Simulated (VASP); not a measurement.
# Ni(110): what the settings do to the work function

How far does the level below the vacuum of Ni(110) depend on the numerical settings, and how far on the functional?

Main program and level: VASP 6.6.1; PBE, spin-polarised from a ferromagnetic start; plane waves and PAW (Ni), in the first sound run; inputs show where later runs differ.

**1. Set-up**

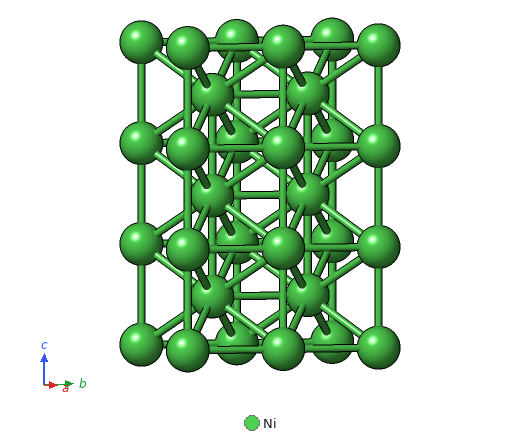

The cell as given, from the side, with the c axis up (nickel green). 1×2×1 cells are drawn. Some periodic images of atoms are drawn too.

The cell holds 7 atoms: 7 Ni. Its edges and angles: a = 3.520 Å, b = 2.489 Å, c = 25.467 Å, α = 90.0°, β = 90.0°, γ = 90.0°. Vacuum lies along c.

**2. The base run**

The base run sets the number that all others are held against.

The input, INCAR:

```
SYSTEM = Ni
PREC = Normal
ENCUT = 350
EDIFF = 1E-06
NELM = 120
ISMEAR = 1
SIGMA = 0.1
LREAL = .FALSE.
ALGO = Normal
GGA = PE
NBANDS = 51
ISPIN = 2
MAGMOM = 1 1 1 1 1 1 1
LASPH = .TRUE.
LMAXMIX = 4
LORBIT = 11
LWAVE = .FALSE.
LCHARG = .FALSE.
KPAR = 4
IDIPOL = 3
LDIPOL = .TRUE.
DIPOL = 0.5 0.5 0.5
LVHAR = .TRUE.
LVACPOTAV = .TRUE.
NEDOS = 1500
```

The input, POSCAR:

```
Ni
1.0
    3.5200000000      0.0000000000      0.0000000000
    0.0000000000      2.4890158698      0.0000000000
    0.0000000000      0.0000000000     25.4670476093
Ni
7
Direct
    0.0000000000      0.0000000000      0.3533978551
    0.5000000000      0.5000000000      0.4022652367
    0.0000000000      0.0000000000      0.4511326184
    0.5000000000      0.5000000000      0.5000000000
    0.0000000000      0.0000000000      0.5488673816
    0.5000000000      0.5000000000      0.5977347633
    0.0000000000      0.0000000000      0.6466021449
```

The input, KPOINTS:

```
Automatic mesh
0
Gamma
7 10 1
0 0 0
```

The projector-augmented-wave data sets are Ni (PBE family, release 64).

On the command line:

```
$ mpirun -np 4 vasp_std
```

What it wrote:

```text
[banner, memory and clock lines left out]
running    4 mpi-ranks, on    1 nodes
 distrk:  each k-point on    1 cores,    4 groups
 distr:  one band on    1 cores,    1 groups

 POSCAR found type information on POSCAR Ni
 POSCAR found :  1 types and       7 ions
 LDA part: xc-table for (Slater+PW92), standard interpolation
 POSCAR, INCAR and KPOINTS ok, starting setup
 FFT: planning ... GRIDC
 FFT: planning ... GRID_SOFT
 FFT: planning ... GRID
 WAVECAR not read
 entering main loop
       N       E                     dE             d eps       ncg     rms          rms(c)
DAV:   1     0.433643431490E+03    0.43364E+03   -0.24645E+04  4896   0.110E+03
DAV:   2    -0.964558691545E+01   -0.44329E+03   -0.41951E+03  4933   0.285E+02
DAV:   3    -0.417827790333E+02   -0.32137E+02   -0.30391E+02  5280   0.107E+02
DAV:   4    -0.423230494227E+02   -0.54027E+00   -0.53908E+00  5487   0.159E+01
DAV:   5    -0.423367406497E+02   -0.13691E-01   -0.13691E-01  7495   0.151E+00    0.250E+01
DAV:   6    -0.474874674993E+02   -0.51507E+01   -0.67487E+01  5639   0.133E+02    0.441E+01
DAV:   7    -0.435891233864E+02    0.38983E+01   -0.91758E+01  5561   0.125E+02    0.304E+01
DAV:   8    -0.378234143487E+02    0.57657E+01   -0.12867E+01  6462   0.718E+01    0.209E+01
DAV:   9    -0.365862843317E+02    0.12371E+01   -0.96238E+00  5769   0.686E+01    0.219E+01
DAV:  10    -0.377963469622E+02   -0.12101E+01   -0.12866E+01  5610   0.605E+01    0.311E+01
DAV:  11    -0.350781033142E+02    0.27182E+01   -0.97875E+00  5337   0.368E+01    0.772E+00
DAV:  12    -0.349982368542E+02    0.79866E-01   -0.18204E+00  5351   0.194E+01    0.863E+00
DAV:  13    -0.349446474965E+02    0.53589E-01   -0.89191E-01  5307   0.150E+01    0.494E+00
DAV:  14    -0.348606350115E+02    0.84012E-01   -0.49712E-01  5374   0.108E+01    0.560E+00
DAV:  15    -0.348670849857E+02   -0.64500E-02   -0.16826E-01  5168   0.715E+00    0.235E+00
DAV:  16    -0.349208368811E+02   -0.53752E-01   -0.63729E-02  5607   0.309E+00    0.133E+00
DAV:  17    -0.350603402417E+02   -0.13950E+00   -0.37589E-02  5067   0.249E+00    0.100E+00
DAV:  18    -0.351763650604E+02   -0.11602E+00   -0.33921E-02  5820   0.186E+00    0.128E+00
DAV:  19    -0.352354973678E+02   -0.59132E-01   -0.98515E-03  5267   0.910E-01    0.988E-01
DAV:  20    -0.353611466033E+02   -0.12565E+00   -0.22471E-02  5298   0.831E-01    0.944E-01
DAV:  21    -0.355500043567E+02   -0.18886E+00   -0.63138E-02  5071   0.157E+00    0.506E-01
DAV:  22    -0.356276367891E+02   -0.77632E-01   -0.27308E-02  5125   0.882E-01    0.894E-01
DAV:  23    -0.356509968513E+02   -0.23360E-01   -0.93446E-03  5273   0.992E-01    0.380E-01
DAV:  24    -0.356805720190E+02   -0.29575E-01   -0.35235E-03  5010   0.448E-01    0.267E-01
DAV:  25    -0.356997702524E+02   -0.19198E-01   -0.92073E-04  5200   0.247E-01    0.954E-02
DAV:  26    -0.357162457481E+02   -0.16475E-01   -0.67918E-04  5205   0.182E-01    0.637E-02
DAV:  27    -0.357325650345E+02   -0.16319E-01   -0.39597E-04  5157   0.122E-01    0.440E-02
DAV:  28    -0.357430649820E+02   -0.10500E-01   -0.19918E-04  5133   0.772E-02    0.548E-02
DAV:  29    -0.357503732500E+02   -0.73083E-02   -0.66868E-05  5178   0.497E-02    0.425E-02
DAV:  30    -0.357556971685E+02   -0.53239E-02   -0.75917E-05  5216   0.476E-02    0.492E-02
DAV:  31    -0.357581781045E+02   -0.24809E-02   -0.33713E-05  5107   0.442E-02    0.179E-02
DAV:  32    -0.357593684264E+02   -0.11903E-02   -0.20228E-05  4856   0.284E-02    0.945E-03
DAV:  33    -0.357599371471E+02   -0.56872E-03   -0.82806E-06  4348   0.192E-02    0.173E-02
DAV:  34    -0.357602826246E+02   -0.34548E-03   -0.53238E-06  4247   0.199E-02    0.111E-02
DAV:  35    -0.357604378303E+02   -0.15521E-03   -0.18351E-06  3838   0.120E-02    0.478E-03
DAV:  36    -0.357604877248E+02   -0.49895E-04   -0.60035E-07  3525   0.649E-03    0.273E-03
DAV:  37    -0.357605219454E+02   -0.34221E-04   -0.25190E-07  3397   0.465E-03    0.137E-03
DAV:  38    -0.357605546848E+02   -0.32739E-04   -0.33062E-07  3505   0.347E-03    0.315E-03
DAV:  39    -0.357605667578E+02   -0.12073E-04   -0.11058E-07  3432   0.280E-03    0.220E-03
DAV:  40    -0.357605732811E+02   -0.65233E-05   -0.56479E-08  3325   0.218E-03    0.137E-03
DAV:  41    -0.357605775033E+02   -0.42221E-05   -0.45943E-08  3293   0.162E-03    0.602E-04
DAV:  42    -0.357605789121E+02   -0.14088E-05   -0.21961E-08  3318   0.146E-03    0.457E-04
DAV:  43    -0.357605793932E+02   -0.48105E-06   -0.63088E-09  3202   0.725E-04
|                                                                             |
|           W    W    AA    RRRRR   N    N  II  N    N   GGGG   !!!           |
|           W    W   A  A   R    R  NN   N  II  NN   N  G    G  !!!           |
|           W    W  A    A  R    R  N N  N  II  N N  N  G       !!!           |
|           W WW W  AAAAAA  RRRRR   N  N N  II  N  N N  G  GGG   !            |
|           WW  WW  A    A  R   R   N   NN  II  N   NN  G    G                |
|           W    W  A    A  R    R  N    N  II  N    N   GGGG   !!!           |
|                                                                             |
|     Did not find any points to average over, which means that no vacuum     |
|     field-free region was found. Please increase the size of  your cell     |
|     in the dimension of the dipole correction to obtain accurate            |
|     workfunction values.                                                    |
|                                                                             |

   1 F= -.35760579E+02 E0= -.35762045E+02  d E =0.439614E-02  mag=     4.9077
```

Run time: 66 s. Hardware: 4 MPI ranks of Intel Xeon 6975P-C (Granite Rapids), shared host; peak memory 1.3 GiB.

The logs omit lines about the potential files and the build; timing stands in the text.

From OUTCAR (step 2):

```text
ion  position               nearest neighbor table
   1  0.000  0.000  0.353-   2 2.49   2 2.49   2 2.49   2 2.49   3 2.49
   2  0.500  0.500  0.402-   1 2.49   1 2.49   1 2.49   1 2.49   4 2.49   3 2.49   3 2.49   3 2.49
                             3 2.49
   3  0.000  0.000  0.451-   5 2.49   4 2.49   4 2.49   4 2.49   4 2.49   1 2.49   2 2.49   2 2.49
                             2 2.49   2 2.49
   4  0.500  0.500  0.500-   3 2.49   5 2.49   3 2.49   5 2.49   3 2.49   5 2.49   3 2.49   5 2.49
                             2 2.49   6 2.49
   5  0.000  0.000  0.549-   3 2.49   4 2.49   4 2.49   4 2.49   4 2.49   7 2.49   6 2.49   6 2.49
                             6 2.49   6 2.49
   6  0.500  0.500  0.598-   7 2.49   7 2.49   7 2.49   7 2.49   4 2.49   5 2.49   5 2.49   5 2.49
                             5 2.49
   7  0.000  0.000  0.647-   6 2.49   6 2.49   6 2.49   6 2.49   5 2.49

  LATTYP: Found a simple orthorhombic cell.
 ALAT       =     2.4890158698
 B/A-ratio  =     1.4142135624
 C/A-ratio  =    10.2317738984

 Subroutine GETGRP returns: Found  8 space group operations
 (whereof  8 operations were pure point group operations)

The static configuration has the point symmetry D_2h.

 Found     24 irreducible k-points:

   k-points           NKPTS =     24   k-points in BZ     NKDIM =     24   number of bands    NBANDS=     51

   dimension x,y,z NGX =    16 NGY =   12 NGZ =  120
   dimension x,y,z NGXF=    32 NGYF=   24 NGZF=  240

   ENCUT  =  350.0 eV  25.72 Ry    5.07 a.u.   5.37  3.80 38.85*2*pi/ulx,y,z

   NELECT =      70.0000    total number of electrons

 k-points in reciprocal lattice and weights: Automatic mesh
   0.00000000  0.00000000  0.00000000       0.014
   0.14285714  0.00000000  0.00000000       0.029
   0.28571429  0.00000000  0.00000000       0.029
   0.42857143  0.00000000  0.00000000       0.029
   0.00000000  0.10000000  0.00000000       0.029
   0.14285714  0.10000000  0.00000000       0.057
   0.28571429  0.10000000  0.00000000       0.057
   0.42857143  0.10000000  0.00000000       0.057
   0.00000000  0.20000000  0.00000000       0.029
[...]
0.28571429  0.50000000  0.00000000       0.029
   0.42857143  0.50000000  0.00000000       0.029

 dipolmoment           0.000000      0.000000     -0.000000 electrons x Angstroem

 average (electrostatic) potential at core
       1 -90.7206       2 -91.0831       3 -91.1419       4 -91.0692       5 -91.1419
       6 -91.0831       7 -90.7206

 E-fermi :   0.2837

 spin component 1
 k-point     1 :       0.0000    0.0000    0.0000
  band No.  band energies     occupation
    ...
     35      -0.4482      1.00000
     36      -0.4034      1.00000
     37      -0.3275      1.00000
     38      -0.2602      1.00000
     39      -0.0977      1.00000
     40       1.3971     -0.00000
     41       3.3005      0.00000
     42       3.5736      0.00000
     43       4.4728      0.00000
     44       5.0663      0.00000
    ...

 k-point     2 :       0.1429    0.0000    0.0000
  band No.  band energies     occupation
    ...
     35      -0.4823      1.00000
     36      -0.4027      1.00000
     37      -0.3056      1.00000
     38      -0.2891      1.00000
     39      -0.0733      1.00000
     40       1.4722     -0.00000
     41       2.2991      0.00000
     42       3.3519      0.00000
     43       4.0195      0.00000
     44       4.6796      0.00000
    ...

 k-point     3 :       0.2857    0.0000    0.0000
  band No.  band energies     occupation
    ...
     35      -0.4116      1.00000
     36      -0.3881      1.00000
     37      -0.3123      1.00000
     38      -0.3003      1.00000
     39       0.0279      1.00089
     40       0.4078     -0.03542
     41       1.6611     -0.00000
     42       1.6889     -0.00000
     43       3.2738      0.00000
     44       3.4311      0.00000
    ...

 k-point     4 :       0.4286    0.0000    0.0000
  band No.  band energies     occupation
    ...
     36      -0.3817      1.00000
     37      -0.3814      1.00000
     38      -0.3291      1.00000
     39      -0.3240      1.00000
     40       0.0520      1.00252
     41       0.3509      0.05034
     42       0.8364     -0.00000
     43       2.4043      0.00000
     44       2.4572      0.00000
     45       6.2143      0.00000
    ...

 k-point     5 :       0.0000    0.1000    0.0000
  band No.  band energies     occupation
    ...
     35      -0.4817      1.00000
     36      -0.4305      1.00000
     37      -0.3595      1.00000
     38      -0.2835      1.00000
     39       0.0289      1.00093
     40       1.6016     -0.00000
     41       3.5356      0.00000
     42       4.1553      0.00000
     43       4.7105      0.00000
     44       5.3139      0.00000
    ...

 k-point     6 :       0.1429    0.1000    0.0000
  band No.  band energies     occupation
    ...
     35      -0.4443      1.00000
     36      -0.4196      1.00000
     37      -0.3932      1.00000
     38      -0.3627      1.00000
     39       0.1031      1.01418
     40       1.7253     -0.00000
     41       2.8310      0.00000
     42       3.6385      0.00000
     43       4.3502      0.00000
     44       4.9280      0.00000
    ...

  Total       -3.6601562     -2.9124030     -2.3426122     -0.0000000      0.0000000      0.0000000
  in kB      -26.2821735    -20.9128454    -16.8213965     -0.0000000      0.0000000      0.0000000
  external PRESSURE =     -21.3388051 kB  Pullay stress =       0.0000000 kB

  energy-cutoff  :      350.00
  volume of cell :      223.13
      direct lattice vectors                 reciprocal lattice vectors
     3.520000000  0.000000000  0.000000000     0.284090909  0.000000000  0.000000000
     0.000000000  2.489015870  0.000000000     0.000000000  0.401765217  0.000000000
     0.000000000  0.000000000 25.467047609     0.000000000  0.000000000  0.039266428

 POSITION                                       TOTAL-FORCE (eV/Angst)
 -----------------------------------------------------------------------------------
      0.00000      0.00000      9.00000         0.000000     -0.000000      0.640536
      1.76000      1.24451     10.24451         0.000000      0.000000     -0.471689
      0.00000      0.00000     11.48902         0.000000     -0.000000     -0.118534
      1.76000      1.24451     12.73352         0.000000      0.000000      0.000000
      0.00000      0.00000     13.97803        -0.000000      0.000000      0.118534
      1.76000      1.24451     15.22254         0.000000      0.000000      0.471689
      0.00000      0.00000     16.46705        -0.000000      0.000000     -0.640536
 -----------------------------------------------------------------------------------
    total drift:                                0.000000      0.000000      0.000000

  FREE ENERGIE OF THE ION-ELECTRON SYSTEM (eV)
  ---------------------------------------------------
  free  energy   TOTEN  =       -35.7605793932 eV

  energy  without entropy=      -35.7649755339  energy(sigma->0) =      -35.76204477

 vacuum level on the upper side and lower side of the slab         4.790         4.790

 total charge
# of ion       s       p       d       tot
------------------------------------------
    1        0.462   0.291   8.313   9.066
    2        0.492   0.467   8.286   9.245
    3        0.497   0.494   8.300   9.291
    4        0.497   0.493   8.310   9.300
    5        0.497   0.494   8.300   9.291
    6        0.492   0.467   8.286   9.245
    7        0.462   0.291   8.313   9.066
--------------------------------------------------
tot          3.398   2.997  58.108  64.504

 magnetization (x)
# of ion       s       p       d       tot
------------------------------------------
    1       -0.000  -0.016   0.790   0.774
    2       -0.006  -0.027   0.741   0.708
    3       -0.007  -0.025   0.724   0.691
    4       -0.007  -0.025   0.676   0.644
    5       -0.007  -0.025   0.724   0.691
    6       -0.006  -0.027   0.741   0.708
    7       -0.000  -0.016   0.790   0.774
--------------------------------------------------
tot         -0.034  -0.161   5.184   4.990

[... 6 further parts left out ...]
```

The magnetic state follows from one typed start and may not be the lowest.

Numbers from this step:

```yaml
electronic_cycles: 43
electrons: 70
free_energy_toten: -35.76 eV
energy_at_zero_smearing: -35.76 eV
fermi_energy: 0.2837 eV
moment_of_the_cell_from_the_last_line_of_the_log: 4.91 μB
metallic: yes
dipole_moment: 0, 0, 0 e·Å
vacuum_levels: 4.79, 4.79 eV
work_functions_of_the_upper_and_lower_face: 4.506, 4.506 eV
highest_filled_level_below_the_vacuum: 4.506 eV
```

Spin moment in the PAW sphere by atom:

| atom | spin moment in the PAW sphere (μB) |
| --- | --- |
| Ni1 | 0.774 |
| Ni2 | 0.708 |
| Ni3 | 0.691 |
| Ni4 | 0.644 |
| Ni5 | 0.691 |
| Ni6 | 0.708 |
| Ni7 | 0.774 |

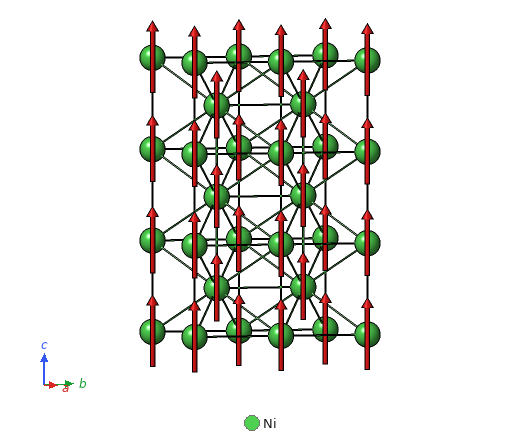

Spin moment in the PAW sphere as arrows, the longest 0.774 μB. Up and down stand for the sign. Arrows give size and sign along the axis of quantisation, drawn up and down the page. 1×2×1 cells are drawn. Some periodic images of atoms are drawn too.

The planar average of the electrostatic potential oscillates, so the rows of the table below give means over windows of 1.27 Å about each position, cut where the curve ends. Its maxima inside the range that stand out by 2 % of the span (Å: eV): 9.7: -6.10, 10.8: -6.39, 12.1: -6.28, 13.4: -6.28, 14.6: -6.39, 15.8: -6.10. Its minima: 9.0: -11.6, 10.3: -12.1, 11.5: -12.2, 12.7: -12.2, 14.0: -12.2, 15.2: -12.1, 16.4: -11.6.

Zero at the Fermi level. Planar average of the electrostatic potential against height; means over each step:

| height (Å) | planar average of the electrostatic potential (eV) |
| --- | --- |
| 0.64 | 4.51 |
| 1.91 | 4.51 |
| 3.17 | 4.51 |
| 4.45 | 4.51 |
| 5.71 | 4.50 |
| 6.98 | 4.26 |
| 8.26 | -1.37 |
| 9.53 | -9.12 |
| 10.79 | -9.43 |
| 12.06 | -9.42 |
| 13.33 | -9.42 |
| 14.61 | -9.44 |
| 15.88 | -9.16 |
| 17.15 | -2.14 |
| 18.42 | 4.21 |
| 19.69 | 4.50 |
| 20.96 | 4.51 |
| 22.23 | 4.51 |
| 23.50 | 4.51 |
| 24.77 | 4.51 |

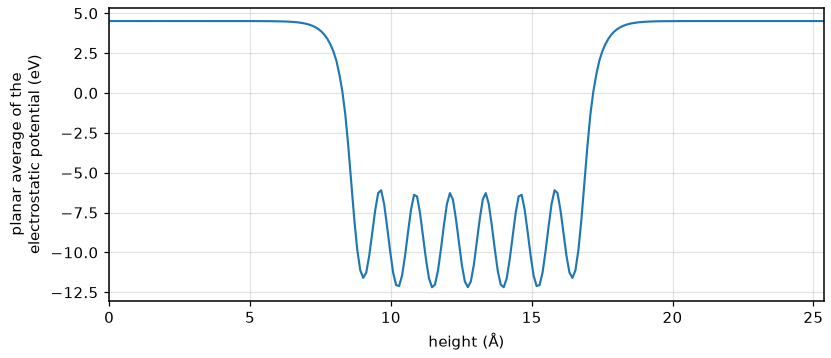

Planar average of the electrostatic potential against height.

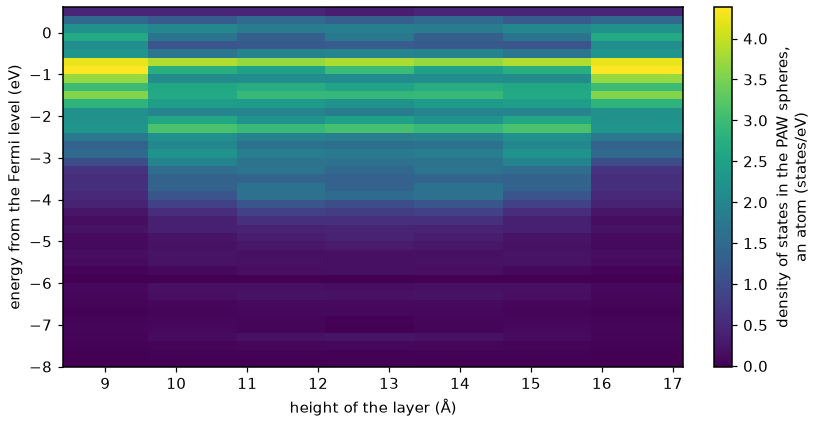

Density of states in the PAW spheres, an atom over height of the layer and energy from the Fermi level.

Force by atom:

| atom | x (eV/Å) | y (eV/Å) | z (eV/Å) | size |
| --- | --- | --- | --- | --- |
| Ni1 | 0.000 | 0.000 | 0.641 | 0.641 |
| Ni2 | 0.000 | 0.000 | -0.472 | 0.472 |
| Ni3 | 0.000 | 0.000 | -0.119 | 0.119 |
| Ni4 | 0.000 | 0.000 | 0.000 | 0.000 |
| Ni5 | 0.000 | 0.000 | 0.119 | 0.119 |
| Ni6 | 0.000 | 0.000 | 0.472 | 0.472 |
| Ni7 | 0.000 | 0.000 | -0.641 | 0.641 |

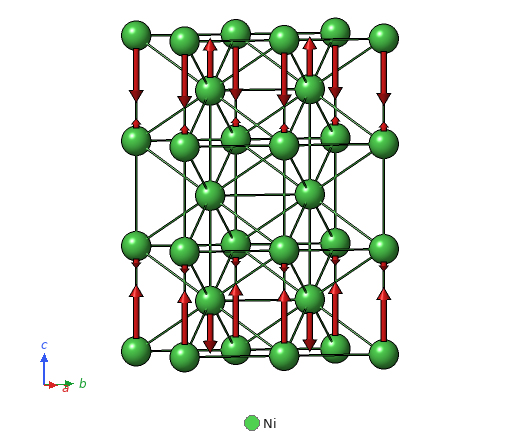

Force as arrows, the longest 0.641 eV/Å. 1×2×1 cells are drawn. Some periodic images of atoms are drawn too.

The highest filled level lies 4.51 eV below the vacuum at the upper face.

The map of layer states is cut here 0.5 eV above the Fermi level, so it leaves out the states above that.

(Part 1 of 6 ends here.)

[Lines on the potential files, build, host, timing and source positions are cut from VASP's logs without a mark.]

[Logs are printed without paths, hosts, clocks, repeated set-up lines and the standing remarks that a program may print on its own settings, such as how far it seeks lower states.]

[Hosts, paths, dates, database ids (printed as entryN), source tags and the programs' standing remarks are cut or masked in the printed files.]

[Runs that stopped without an error message from VASP are left out.]

[In band tables of VASP the shares of atoms and orbitals are scaled to a sum of 1 inside the atoms' spheres.]
